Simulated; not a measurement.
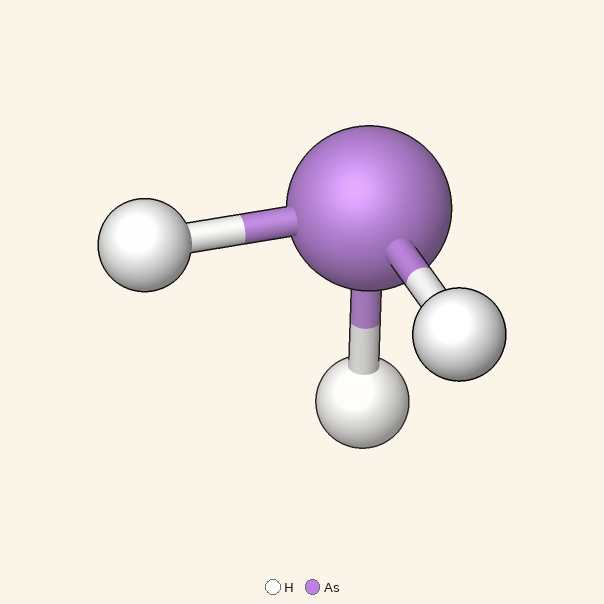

Simulated data, not a measurement (program: the program).

Every bond is drawn as one stick, whatever its order.

Describe the molecule.

The molecule is AsH3. The point group is C3v. Coordination: 1 As trigonal pyramidal.

Run time: the PBE0-D4/def2-TZVP relaxation behind this (4 atoms in its input) took 0.9 s on 8 threads of Arm Neoverse V1. The host was shared, so the time is rough. The program was a development build.
